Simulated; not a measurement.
Geometry relaxation, with input and output: C2H

System: C2H, multiplicity 2.
Method: r2SCAN/def2-SVP, UKS.

Figures and captions count atoms from 1; the log counts them from 0 in places.

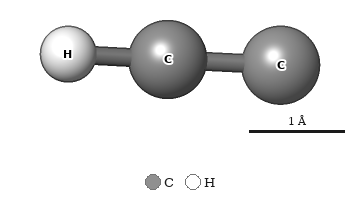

The starting structure (ball-and-stick view, seen at a tilt). Bond lengths as drawn: C–C 1.21 Å and C–H 1.07 Å.

**Input**
```yaml
crystal:
  periodic: [false, false, false]
  atoms:
    - {symbol: C, position_ang: [1.498700, 0.816800, -2.138700]}
    - {symbol: C, position_ang: [0.950000, 0.745200, -1.062800]}
    - {symbol: H, position_ang: [1.983700, 0.883100, -3.086100]}
basis:
  gaussian:
    orbitals: def2-SVP
magnetization:
  spin_polarized: true
  initial_magnetization: 1
hamiltonian:
  xc: {name: r2SCAN}
relax: {}
```

Launched with:
```bash
dft run job.yaml --threads 1 --pin off --max-ram 3480MiB --events-out events.jsonl --progress --plain --runs-dir runs
```

**Log**
```
The last accepted step is kept in runs//last_step.txt (removed where the run ends without a failure and the disk answers)
Functional definition: r2SCAN
  name "r2SCAN"
  parameter k0 = 0.174
  parameter k1 = 0.065
  parameter a1 = 4.9479
  exchange = r2scan_x(k0 = k0, k1 = k1, a1 = a1)
  correlation = r2scan_c
374 factors; their error is unknown
mean field evaluation 1: about -2078.1685 eV, gradient 2.6e1 eV
mean field evaluation 2: about -2069.0680 eV, gradient 4.4e1 eV
mean field evaluation 4: about -2081.5739 eV, gradient 4.8e0 eV
mean field evaluation 8: about -2081.7136 eV, gradient 1.3e-1 eV
mean field evaluation 16: about -2081.7026 eV, gradient 5.8e-4 eV
mean field -2081.70262479 eV, -76.5011604322 hartree, gradient 3.2e-5 eV, S^2 0.807940; 2 other end points of the search recorded, 0 dependent functions left out
the calculation of the forces begins
reference -2081.70263038 eV, -76.5011606378 hartree; 7, 6 occupied and 26, 27 virtual orbitals, 374 factors
relax step   1: F+E_penalty+E_count = -2081.70262479 eV  Δ(F+E_penalty+E_count) = +0.000e0 eV  max|allowed force component| = 5.866e-1 eV/Å  Δτ_max = 0.0000 Å  (59 SCF iters, accepted)
these checks for a lower state are left out or cut short: starts, cluster_reference, orbital_swaps, neighbouring_geometries, increment
374 factors; their error is unknown
mean field evaluation 32: about -2081.7066 eV, gradient 1.9e-5 eV
mean field -2081.70663884 eV, -76.5013079460 hartree, gradient 1.9e-5 eV, S^2 0.810544; 0 other end points of the search recorded, 0 dependent functions left out
the calculation of the forces begins
reference -2081.70664444 eV, -76.5013081517 hartree; 7, 6 occupied and 26, 27 virtual orbitals, 374 factors
relax step   2: F+E_penalty+E_count = -2081.70663884 eV  Δ(F+E_penalty+E_count) = -4.014e-3 eV  max|allowed force component| = 7.351e-2 eV/Å  Δτ_max = 0.0074 Å  (39 SCF iters, accepted)
these checks for a lower state are left out or cut short: starts, cluster_reference, orbital_swaps, neighbouring_geometries, increment
374 factors; their error is unknown
mean field -2081.70672354 eV, -76.5013110586 hartree, gradient 3.9e-5 eV, S^2 0.810536; 0 other end points of the search recorded, 0 dependent functions left out
the calculation of the forces begins
reference -2081.70672914 eV, -76.5013112643 hartree; 7, 6 occupied and 26, 27 virtual orbitals, 374 factors
relax step   3: F+E_penalty+E_count = -2081.70672354 eV  Δ(F+E_penalty+E_count) = -8.470e-5 eV  max|allowed force component| = 3.171e-3 eV/Å  Δτ_max = 0.0014 Å  (30 SCF iters, accepted)
374 factors; their error is unknown
mean field evaluation 64: about -2081.7067 eV, gradient 2.2e-4 eV
```

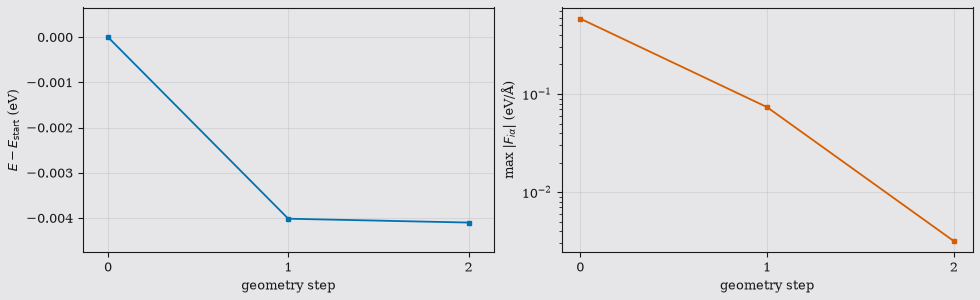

Progress of the relaxation, step by step (the first geometry is step 0 here and step 1 in the log). The atom that moves furthest after the best rigid fit is H3 (0.009 Å). Largest moves by element: H 0.009 Å, C 0.008 Å. Among the contacts that change: C1–H3 1.066 → 1.076 Å, C1–C2 1.210 → 1.216 Å. The energy falls by 0.004 eV in 2 geometry steps. Largest force component: 0.59 eV/Å at the start, 0.0032 eV/Å at the end. (Atoms are counted from 1 in the order of the input.)

```
mean field -2081.70672354 eV, -76.5013110586 hartree, gradient 3.9e-5 eV, S^2 0.810536; 3 other end points of the search recorded, 0 dependent functions left out
the calculation of the forces begins
reference -2081.70672914 eV, -76.5013112643 hartree; 7, 6 occupied and 26, 27 virtual orbitals, 374 factors
Total energy: -2081.70672914 eV, -76.5013112643 hartree
Atom 0 at     1.498236     0.816878    -2.137626 Å, force     0.002305     0.003171    -0.001092 eV/Å
Atom 1 at     0.946501     0.744667    -1.056031 Å, force    -0.001470    -0.001540     0.001273 eV/Å
Atom 2 at     1.987662     0.883555    -3.093944 Å, force    -0.000834    -0.001631    -0.000181 eV/Å
Dipole moment:     0.069160     0.009201    -0.135400 e Å
```

**Trajectory as extended XYZ (Å, eV, eV/Å), 3 frames, from step=1 to step=3**
```
3
Properties=species:S:1:pos:R:3:forces:R:3 step=1 energy=-2081.70262
C     1.4987    0.8168   -2.1387    0.1197   0.0184  -0.2313
C     0.9500    0.7452   -1.0628   -0.3003  -0.0410   0.5866
H     1.9837    0.8831   -3.0861    0.1806   0.0226  -0.3552
3
Properties=species:S:1:pos:R:3:forces:R:3 step=2 energy=-2081.70664
C     1.4985    0.8168   -2.1383   -0.0357  -0.0018   0.0735
C     0.9468    0.7447   -1.0566   -0.0008  -0.0016  -0.0001
H     1.9871    0.8835   -3.0927    0.0366   0.0033  -0.0734
3
Properties=species:S:1:pos:R:3:forces:R:3 step=3 energy=-2081.70672
C     1.4982    0.8169   -2.1376    0.0023   0.0032  -0.0011
C     0.9465    0.7447   -1.0560   -0.0015  -0.0015   0.0013
H     1.9877    0.8836   -3.0939   -0.0008  -0.0016  -0.0002
```

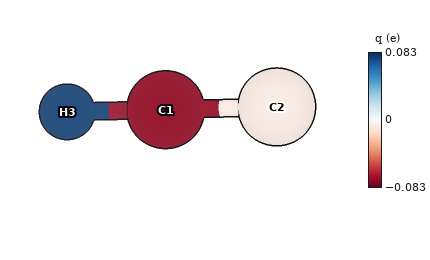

Mulliken charges, as the colour of each atom (ball-and-stick view, seen at a tilt; atoms are numbered from 1 in the order of the input). By element: C −0.07 to −0.01 and H +0.08 e.

**Results in brief**

```csv
quantity,value
outcome,converged
total energy,−76.501311 hartree
basis functions,33
largest force,0.004 eV/Å
⟨S²⟩,0.811
SCF solution under orbital rotations,stable
dipole moment,0.73 D
hardware,"1 thread of Arm Neoverse V1, 24 GiB of memory available, shared host"
wall time,5.4 s
peak memory,0.1 GiB
```
